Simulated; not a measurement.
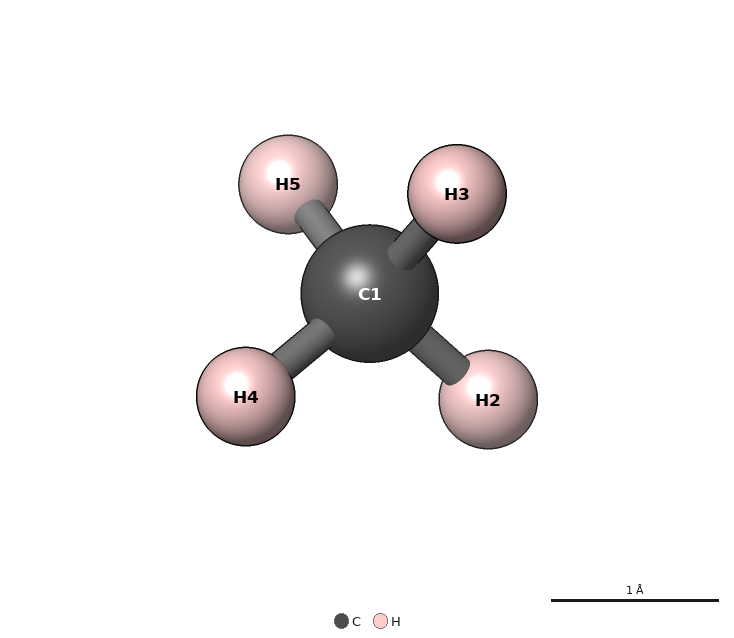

Orthographic view with a scale bar. The geometry was computed by an optimisation with PBE0-D4/def2-TZVP. No frequency run is at hand to confirm it as a minimum.

Reconstruct the coordinates (Å) as seen: x to the right, y up, z towards the viewer, origin at the mean of the atomic positions.

```xyz
5
CH4
C    0.00   0.00   0.00
H    0.71  -0.64  -0.52
H    0.53   0.60   0.74
H   -0.75  -0.62   0.50
H   -0.49   0.66  -0.72
```

Time and hardware: the PBE0-D4/def2-TZVP relaxation behind this (5 atoms in its input) took 3.1 s of wall time on 2 threads of Arm Neoverse V1. The host was shared with other jobs. The program was a development build.
